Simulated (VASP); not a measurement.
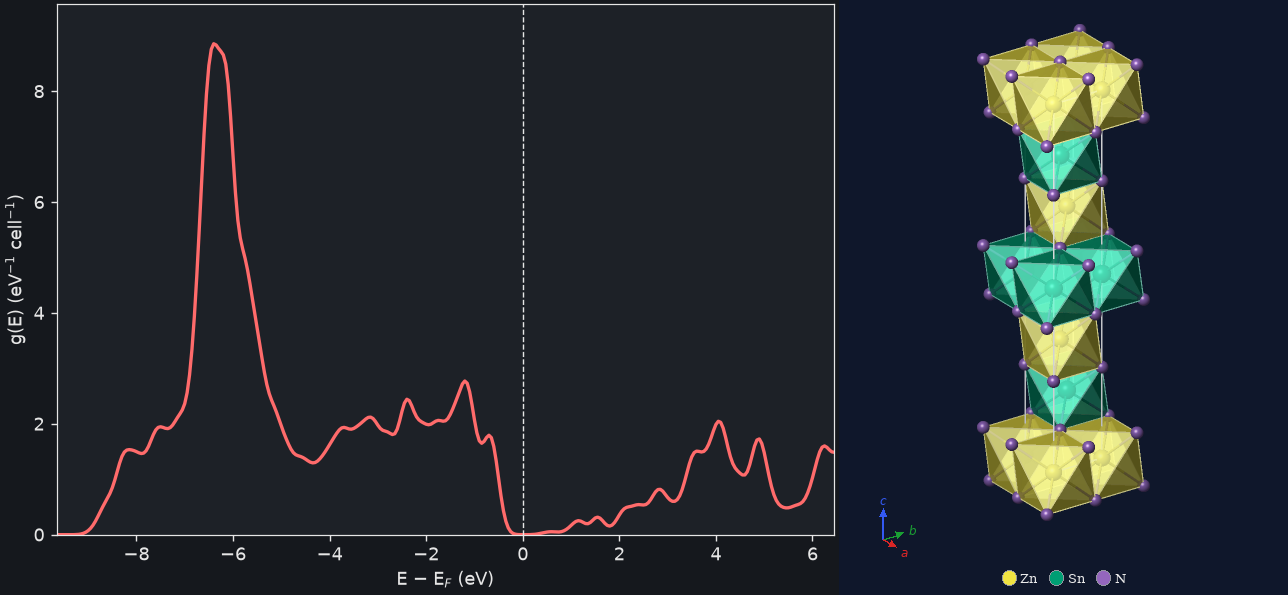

Density of states, beside the structure. Energies are counted from the Fermi level. The curve is built from the levels of the k mesh with Gaussians 0.3 eV wide, which also blur the band edges.

This input was run:

INCAR:
```
ENCUT = 520.000000
SIGMA = 0.020000
EDIFF = 1.00e-07
GGA = PE
PREC = Accurate
IBRION = -1
ISIF = 2
ISMEAR = -1
NBANDS = 26
NELM = 120
NSW = 0
LASPH = .TRUE.
LCHARG = .FALSE.
LWAVE = .FALSE.
LREAL = .FALSE.
```

KPOINTS:
```
KPOINTS created by Atomic Simulation Environment
0
Gamma
10 10 10
0 0 0
```

POSCAR:
```
Zn Sn N
 1.0000000000000000
     1.5678503004630115    0.9051987929713554    5.0983192970088771
    -1.5678503004630115    0.9051987929713554    5.0983192970088771
     0.0000000000000000   -1.8103975860927104    5.0983192969822451
 Zn  Sn  N
   1   1   2
Cartesian
  1.5678503004630115  0.9051987929713555  5.0983192970088771
  0.0000000000000000 -0.0000000000749998  7.6474789454999996
  0.0000000000000000 -0.0000000000370534  3.7782160976446182
 -0.0000000000000000 -0.0000000001129462 11.5167417933553828
```

Run as:
```bash
mpirun -np 1 vasp_std
```

System: ZnSnN₂, space group R-3m (No. 166), 4 atoms in the cell, hydrostatic strain −1.0%.

Computed with VASP 6.6.1: DFT, PBE, plane waves, PAW, 10×10×10 k mesh, 520 eV cutoff, Fermi-Dirac smearing of 0.02 eV.

> Metal or insulator, going by the density of states?

There is a gap; over the k points computed it is 0.90 eV.

> How wide is the upper valence band?

The upper group of valence states starts about 8.5 eV under the valence-band top (which lies at −0.5 eV on this axis), with a gap beneath it; it holds about 22 electrons a cell.

> Where is the tallest peak of the filled states in the window?

Within the window shown, the tallest peak of the filled states lies 5.9 eV under the valence-band top, at about 8.9 states per eV and cell.

The cell is at 13 GPa in this functional.

Time and hardware: the PBE single point behind this (4 atoms in its input) took 4.2 min of wall time on one MPI rank of Intel Xeon Platinum 8488C. The host was shared with other jobs.
